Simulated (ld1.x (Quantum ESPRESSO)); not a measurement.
**Pseudopotential generation for zirconium: ultrasoft, PBE**

Aim: build the potential from the settings below, then test how well it stands in for the atom: other configurations, scattering, ghost states and the plane-wave cutoff that it needs.

Method: ld1.x (Quantum ESPRESSO) 7.5, PBE, scalar-relativistic.

## (1) Settings

The settings as typed:

| Quantity | Value |
| --- | --- |
| element | zirconium (Zr, Z = 40) |
| type | ultrasoft |
| frozen core | [Ar] 3d10 |
| valence charge | 12 |
| reference configuration | 4s2 4p6 4d2 5s2 5p0 |
| partial waves | 4s (bound): rcut 1.80, rcutus 2.15 bohr; 5s (bound): rcut 1.80, rcutus 2.15 bohr; 4p (bound): rcut 1.80, rcutus 2.30 bohr; 5p (bound, empty): rcut 1.80, rcutus 2.30 bohr; 4d (bound): rcut 1.65, rcutus 2.00 bohr; 4d channel at 0.05 Ry: rcut 1.65, rcutus 2.00 bohr |
| local potential | all-electron potential smoothed inside 2.20 bohr (lloc = -1) |
| core correction | not asked for |
| augmentation charge | PSQ, inside the norm-conserving radii |

An earlier all-electron run gives the scale for the radii.

All-electron outer shells of the reference configuration (PBE, scalar-relativistic, ld1.x):

| shell | level (eV) | outermost node (bohr) | outermost maximum (bohr) |
| --- | --- | --- | --- |
| 3p | -317.66 | 0.18 | 0.40 |
| 3d | -174.71 | – | 0.35 |
| 4s | -54.50 | 0.55 | 1.08 |
| 4p | -32.46 | 0.56 | 1.17 |
| 5s | -4.44 | 1.47 | 3.15 |
| 4d | -3.60 | 0.58 | 1.59 |
| 5p | -1.47 | 1.70 | 4.15 |

## (2) Generating the potential

File Zr.in:

```
 &input
   title='Zr', zed=40., rel=1, dft='PBE', iswitch=3,
   config='[Kr] 4d2 5s2 5p0',
   nld=3, rlderiv=2.50, eminld=-6.0, emaxld=5.0, deld=0.02
 /
 &inputp
   pseudotype=3, tm=.true., lloc=-1, rcloc=2.20,
   nlcc=.false.,
   which_augfun='PSQ', rmatch_augfun_nc=.true.,
   file_pseudopw='Zr.UPF', file_wfcaegen='ae.wfc', file_wfcncgen='nc.wfc', file_beta='beta', file_chi='chi', file_wfcusgen='us.wfc'
 /
6
4S  1  0   2.00   0.00  1.80  2.15  0.0
5S  2  0   2.00   0.00  1.80  2.15  0.0
4P  2  1   6.00   0.00  1.80  2.30  0.0
5P  3  1   0.00   0.00  1.80  2.30  0.0
4D  3  2   2.00   0.00  1.65  2.00  0.0
4D  3  2   0.00   0.05  1.65  2.00  0.0
 &test
   configts(1)='4s2 4p6 4d2 5s2 5p0'
 /
```

Run with:

```console
$ ld1.x < Zr.in > Zr.out
```

The output, Zr.out (without the banner and most projector matrices):

```text
     Program LD1 v.7.5
     --------------------------- All-electron run ----------------------------

     Zr
     scalar relativistic calculation

     atomic number is 40.00
     dft =PBE   lsd =0 sic =0 latt =0  beta=0.20 tr2=1.0E-14
     Exchange-correlation= PBE
                           (   1   4   3   4   0   0   0)
     mesh =1225 r(mesh) = 100.59681 a.u. xmin = -7.00 dx = 0.01250
     1 Ry =  13.60569312 eV, c = 137.03599908

     n l     nl                  e(Ry)          e(Ha)          e(eV)
     1 0     1S 1( 2.00)     -1310.1237      -655.0619    -17825.1411
     2 0     2S 1( 2.00)      -181.5303       -90.7651     -2469.8452
     2 1     2P 1( 6.00)      -161.8775       -80.9388     -2202.4559
     3 0     3S 1( 2.00)       -29.7501       -14.8750      -404.7707
     3 1     3P 1( 6.00)       -23.3474       -11.6737      -317.6579
     4 0     4S 1( 2.00)        -4.0060        -2.0030       -54.5045
     4 1     4P 1( 6.00)        -2.3859        -1.1929       -32.4614
     3 2     3D 1(10.00)       -12.8408        -6.4204      -174.7080
     4 2     4D 1( 2.00)        -0.2645        -0.1323        -3.5989
     5 0     5S 1( 2.00)        -0.3263        -0.1631        -4.4392
     5 1     5P 1( 0.00)        -0.1080        -0.0540        -1.4693

     final scf error:  3.8E-15 reached in  25 iterations

     Etot =   -7197.066779 Ry,   -3598.533389 Ha,  -97921.081979 eV

     Ekin =    7400.180090 Ry,    3700.090045 Ha,  100684.579354 eV
     Encl =  -17329.433663 Ry,   -8664.716831 Ha, -235778.956413 eV
     Eh   =    2959.970718 Ry,    1479.985359 Ha,   40272.453242 eV
     Exc  =    -227.783923 Ry,    -113.891962 Ha,   -3099.158161 eV

     normalization and overlap integrals

     s(1S/1S) =  1.000000  <r> =   0.0371  <r2> =    0.0019  r(max) =   0.0241
     s(2S/2S) =  1.000000  <r> =   0.1626  <r2> =    0.0312  r(max) =   0.1368
     s(2P/2P) =  1.000000  <r> =   0.1417  <r2> =    0.0245  r(max) =   0.1093
     s(3S/3S) =  1.000000  <r> =   0.4585  <r2> =    0.2410  r(max) =   0.4060
     s(3P/3P) =  1.000000  <r> =   0.4621  <r2> =    0.2489  r(max) =   0.4010
     s(4S/4S) =  1.000000  <r> =   1.2129  <r2> =    1.6687  r(max) =   1.0764
     s(4P/4P) =  1.000000  <r> =   1.3687  <r2> =    2.1516  r(max) =   1.1748
     s(3D/3D) =  1.000000  <r> =   0.4525  <r2> =    0.2477  r(max) =   0.3495
     s(4D/4D) =  1.000000  <r> =   2.2977  <r2> =    6.6283  r(max) =   1.5859
     s(5S/5S) =  1.000000  <r> =   3.7281  <r2> =   15.8828  r(max) =   3.1538
     s(5P/5P) =  1.000000  <r> =   5.1644  <r2> =   31.0604  r(max) =   4.1521

     ------------------------ End of All-electron run ------------------------

     --------------------- Generating US pseudopotential ---------------------

      Generating local potential from pseudized AE potential:
      Matching radius rcloc =   2.2000

      Local pseudo, rcloc= 2.195 Estimated cut-off energy=     5.17 Ry
      Wfc-us  4S rcutus= 2.141  Estimated cut-off energy=    12.23 Ry
      Wfc-us  5S rcutus= 2.141  Estimated cut-off energy=    25.01 Ry
      Wfc-us  4P rcutus= 2.307  Estimated cut-off energy=    16.13 Ry
      Wfc-us  5P rcutus= 2.307  Estimated cut-off energy=    30.19 Ry
      Wfc-us  4D rcutus= 1.986  Estimated cut-off energy=    28.65 Ry
      Wfc-us  4D rcutus= 1.986  Estimated cut-off energy=    29.54 Ry

     Q pseudized with Bessel functions
     Expected ecutrho=     140.5019 due to l1=  2   l2=  2

     ------------------- End of pseudopotential generation -------------------

     [... the all-electron block is printed once more ...]


     Computing logarithmic derivative in   2.50275
     Computing logarithmic derivative in   2.50275
     Computing the partial wave expansion
     R is outside the sphere for l=    0 j= 0.00
     R is outside the sphere for l=    0 j= 0.00
     R is outside the sphere for l=    1 j= 0.00
     R is outside the sphere for l=    1 j= 0.00
     R is outside the sphere for l=    2 j= 0.00
     R is outside the sphere for l=    2 j= 0.00

     ---------------------- Testing the pseudopotential ----------------------

     Zr
     scalar relativistic calculation

     atomic number is 40.00   valence charge is 12.00
     dft =PBE   lsd =0 sic =0 latt =0  beta=0.20 tr2=1.0E-14
     mesh =1225 r(mesh) = 100.59681 xmin = -7.00 dx = 0.01250

     n l     nl             e AE (Ry)        e PS (Ry)    De AE-PS (Ry)
     1 0     4S   1( 2.00)       -4.00601       -4.00598       -0.00003
     2 1     4P   1( 6.00)       -2.38587       -2.38585       -0.00002
     3 2     4D   1( 2.00)       -0.26451       -0.26450       -0.00001
     2 0     5S   1( 2.00)       -0.32628       -0.32627       -0.00000
     3 1     5P   1( 0.00)       -0.10799       -0.10799       -0.00000

     eps = 6.7E-16  iter =  6

     Etot =   -7197.066779 Ry,   -3598.533389 Ha,  -97921.081979 eV
     Etotps =   -94.040643 Ry,     -47.020321 Ha,   -1279.488126 eV

     Ekin =      24.884072 Ry,      12.442036 Ha,     338.565052 eV
     Encl =    -179.774407 Ry,     -89.887204 Ha,   -2445.955416 eV
     Ehrt =      73.892058 Ry,      36.946029 Ha,    1005.352669 eV
     Ecxc =     -11.249182 Ry,      -5.624591 Ha,    -153.052916 eV
     Epseu=      -1.793184 Ry,      -0.896592 Ha,     -24.397516 eV

     ---------------------- End of pseudopotential test ----------------------
```

Run time: 3.3 s. Hardware: 1 thread, shared host. (Generation and the later configuration tests together.)

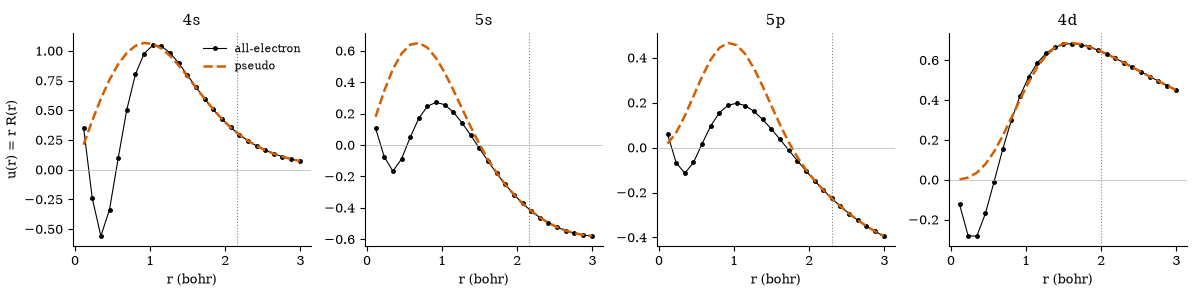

Bound waves of the atom and their pseudo partners (4s, 5s, 5p, 4d), with the matching radii dotted. The curves join 26 sampled radii, too few to resolve the innermost nodes.

## (3) Testing the new file in other configurations

File Zr.test.in:

```
 &input
   title='Zr', zed=40., rel=1, dft='PBE', iswitch=2,
   config='[Kr] 4d2 5s2 5p0'
 /
 &test
   file_pseudo='Zr.UPF', nconf=8,
   configts(1)='4s2 4p6 4d2 5s2 5p0',
   configts(2)='4s2 4p6 4d2 5s1 5p0',
   configts(3)='4s2 4p6 4d2 5s0 5p0',
   configts(4)='4s2 4p6 4d1 5s0 5p0',
   configts(5)='4s2 4p6 4d1 5s2 5p1',
   configts(6)='4s2 4p5 4d2 5s2 5p0',
   configts(7)='4s2 4p6 4d2 5s0 5p2',
   configts(8)='4s2 4p6 4d3 5s0 5p0'
 /
```

Run with:

```console
$ ld1.x < Zr.test.in > Zr.test.out
```

Zr.test.out, the pseudopotential blocks:

```text
     ---------------------- Testing the pseudopotential ----------------------

     Zr
     scalar relativistic calculation

     atomic number is 40.00   valence charge is 12.00
     dft =PBE   lsd =0 sic =0 latt =0  beta=0.20 tr2=1.0E-14
     mesh =1225 r(mesh) = 100.59681 xmin = -7.00 dx = 0.01250

     n l     nl             e AE (Ry)        e PS (Ry)    De AE-PS (Ry)
     1 0     4S   1( 2.00)       -4.00601       -4.00598       -0.00003
     2 1     4P   1( 6.00)       -2.38587       -2.38585       -0.00002
     3 2     4D   1( 2.00)       -0.26451       -0.26450       -0.00001
     2 0     5S   1( 2.00)       -0.32628       -0.32627       -0.00000
     3 1     5P   1( 0.00)       -0.10799       -0.10799       -0.00000

     eps = 6.7E-16  iter =  6

     Etot =   -7197.066779 Ry,   -3598.533389 Ha,  -97921.081979 eV
     Etotps =   -94.040643 Ry,     -47.020321 Ha,   -1279.488126 eV

     Ekin =      24.884072 Ry,      12.442036 Ha,     338.565052 eV
     Encl =    -179.774407 Ry,     -89.887204 Ha,   -2445.955416 eV
     Ehrt =      73.892058 Ry,      36.946029 Ha,    1005.352669 eV
     Ecxc =     -11.249182 Ry,      -5.624591 Ha,    -153.052916 eV
     Epseu=      -1.793184 Ry,      -0.896592 Ha,     -24.397516 eV

     ---------------------- End of pseudopotential test ----------------------

     ---------------------- Testing the pseudopotential ----------------------

     Zr
     scalar relativistic calculation

     atomic number is 40.00   valence charge is 12.00
     dft =PBE   lsd =0 sic =0 latt =0  beta=0.20 tr2=1.0E-14
     mesh =1225 r(mesh) = 100.59681 xmin = -7.00 dx = 0.01250

     n l     nl             e AE (Ry)        e PS (Ry)    De AE-PS (Ry)
     1 0     4S   1( 2.00)       -4.49658       -4.49377       -0.00281
     2 1     4P   1( 6.00)       -2.87681       -2.87479       -0.00203
     3 2     4D   1( 2.00)       -0.73368       -0.73353       -0.00015
     2 0     5S   1( 1.00)       -0.73090       -0.73095        0.00005
     3 1     5P   1( 0.00)       -0.46021       -0.45960       -0.00061

     eps = 8.4E-15  iter = 19

     Etot =   -7196.542213 Ry,   -3598.271106 Ha,  -97913.944892 eV
     Etotps =   -93.515983 Ry,     -46.757991 Ha,   -1272.349762 eV
     dEtot_ae =       0.524566 Ry
     dEtot_ps =       0.524660 Ry,   Delta E=      -0.000094 Ry

     Ekin =      23.912800 Ry,      11.956400 Ha,     325.350219 eV
     Encl =    -173.958371 Ry,     -86.979186 Ha,   -2366.824214 eV
     Ehrt =      68.345371 Ry,      34.172685 Ha,     929.886138 eV
     Ecxc =     -10.942204 Ry,      -5.471102 Ha,    -148.876264 eV
     Epseu=      -0.873579 Ry,      -0.436789 Ha,     -11.885641 eV

     ---------------------- End of pseudopotential test ----------------------

     ---------------------- Testing the pseudopotential ----------------------

     Zr
     scalar relativistic calculation

     atomic number is 40.00   valence charge is 12.00
     dft =PBE   lsd =0 sic =0 latt =0  beta=0.20 tr2=1.0E-14
     mesh =1225 r(mesh) = 100.59681 xmin = -7.00 dx = 0.01250

     n l     nl             e AE (Ry)        e PS (Ry)    De AE-PS (Ry)
     1 0     4S   1( 2.00)       -5.07046       -5.06228       -0.00819  !
     2 1     4P   1( 6.00)       -3.44852       -3.44281       -0.00571  !
     3 2     4D   1( 2.00)       -1.27152       -1.27069       -0.00082
     2 0     5S   1( 0.00)       -1.17881       -1.17905        0.00024
     3 1     5P   1( 0.00)       -0.85757       -0.85797        0.00040

     eps = 1.5E-15  iter = 14

     Etot =   -7195.591120 Ry,   -3597.795560 Ha,  -97901.004619 eV
     Etotps =   -92.564635 Ry,     -46.282318 Ha,   -1259.406022 eV
     dEtot_ae =       1.475659 Ry
     dEtot_ps =       1.476007 Ry,   Delta E=      -0.000349 Ry

     Ekin =      22.142695 Ry,      11.071348 Ha,     301.266713 eV
     Encl =    -167.160849 Ry,     -83.580424 Ha,   -2274.339209 eV
     Ehrt =      62.409566 Ry,      31.204783 Ha,     849.125406 eV
     Ecxc =     -10.617056 Ry,      -5.308528 Ha,    -144.452405 eV
     Epseu=       0.661008 Ry,       0.330504 Ha,       8.993473 eV

     ---------------------- End of pseudopotential test ----------------------

     ---------------------- Testing the pseudopotential ----------------------

     Zr
     scalar relativistic calculation

     atomic number is 40.00   valence charge is 12.00
     dft =PBE   lsd =0 sic =0 latt =0  beta=0.20 tr2=1.0E-14
     mesh =1225 r(mesh) = 100.59681 xmin = -7.00 dx = 0.01250

     n l     nl             e AE (Ry)        e PS (Ry)    De AE-PS (Ry)
     1 0     4S   1( 2.00)       -5.99378       -5.98349       -0.01029  !
     2 1     4P   1( 6.00)       -4.34899       -4.34061       -0.00837  !
     3 2     4D   1( 1.00)       -2.07285       -2.06890       -0.00396
     2 0     5S   1( 0.00)       -1.78561       -1.78351       -0.00211
     3 1     5P   1( 0.00)       -1.39421       -1.41073        0.01652  !

     eps = 9.8E-15  iter = 14

     Etot =   -7193.928092 Ry,   -3596.964046 Ha,  -97878.377969 eV
     Etotps =   -90.903978 Ry,     -45.451989 Ha,   -1236.811631 eV
     dEtot_ae =       3.138687 Ry
     dEtot_ps =       3.136665 Ry,   Delta E=       0.002022 Ry

     Ekin =      21.162907 Ry,      10.581454 Ha,     287.936024 eV
     Encl =    -155.828324 Ry,     -77.914162 Ha,   -2120.152349 eV
     Ehrt =      53.761532 Ry,      26.880766 Ha,     731.462910 eV
     Ecxc =      -9.858996 Ry,      -4.929498 Ha,    -134.138479 eV
     Epseu=      -0.141098 Ry,      -0.070549 Ha,      -1.919736 eV

     ---------------------- End of pseudopotential test ----------------------
```

4 tests gave no usable energy difference (4s2 4p6 4d1 5s2 5p1; 4s2 4p5 4d2 5s2 5p0; 4s2 4p6 4d2 5s0 5p2; 4s2 4p6 4d3 5s0 5p0); the test run stopped with "negative rho".

Energies count from the reference configuration 4s2 4p6 4d2 5s2 5p0; the error is all-electron less pseudo.

```tsv
valence configuration	charge	ΔE all-electron (eV)	error AE − PS (meV)
4s2 4p6 4d2 5s1 5p0	+1	7.137	-1.3
4s2 4p6 4d2 5s0 5p0	+2	20.077	-4.7
4s2 4p6 4d1 5s0 5p0	+3	42.704	+28
```

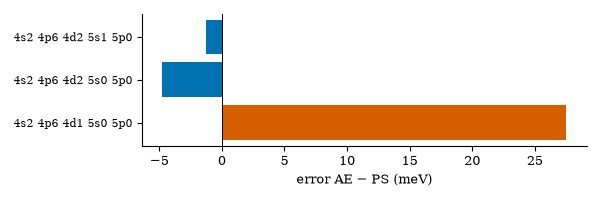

Error of the potential in each test configuration.

## (4) Scattering by logarithmic derivatives

Taken from the files of the generation run. The phase is arctan(r·u′/u) with u = r·R, unwrapped, with energies in Ry. A pole is an energy at which the radial function vanishes at the test radius. The pseudo phase is shifted by a multiple of π to meet the all-electron one at the reference energy. Levels narrower than the energy grid can be missing from the poles. Left out: p, where the overlap operator is not positive , so their phases aren't trusted. The last column is the largest difference on the grid between −1 and +1 Ry.

| channel | radius (bohr) | reference (Ry) | poles AE | poles PS | window around the reference with phases within 0.05 rad (Ry) | largest difference near zero (rad) |
| --- | --- | --- | --- | --- | --- | --- |
| s | 2.50 | -0.33 | -3.90, 3.88 | -3.90, 4.01 | the whole range | 0.004 |
| d | 2.50 | -0.26 | 0.61 | 0.61 | the whole range | 0.000 |

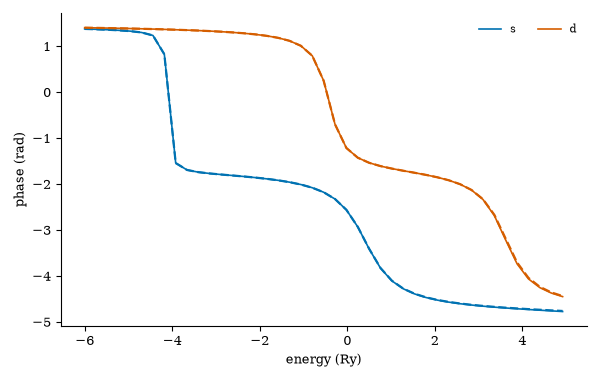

Phases by channel: all-electron solid, pseudo dashed.

## (5) Cutoff and ghost test in a Bessel basis

A separate test, outside the generator: the pseudo-atom's Hamiltonian at the reference potential is diagonalised in spherical Bessel functions j_l(qr) that vanish at 20 bohr, with q² up to the cutoff.

No cutoffs are read. The overlap operator is not positive in p (lowest eigenvalue -0.400), so the test is not defined there. The ghost test is not conclusive.

## (6) Summary of results

| quantity | value |
| --- | --- |
| cutoffs | not determined |
| bound ghosts | not determined |
| largest test error (AE − PS) | +28 meV, for 4s2 4p6 4d1 5s0 5p0 (4 tests unsolved) |
| largest phase difference near zero energy, channels read | 0.004 rad |
| lowest eigenvalue of the overlap (Bessel basis) | -0.400 (p) |
| density cutoff estimated by the generator | 141 Ry |

What this shows: The overlap operator is not positive definite in p, so a plane-wave run would break down once the basis is large enough. By total energies transferability is fair where solved: the largest error is 28 meV on 42.7 eV, for 4s2 4p6 4d1 5s0 5p0. The test run broke off, so later configurations gave nothing; the verdict rests on few tests. No cutoffs are read. Ghosts could not be judged. Near zero energy the phases of the channels with partial waves that could be evaluated agree within 0.004 rad.
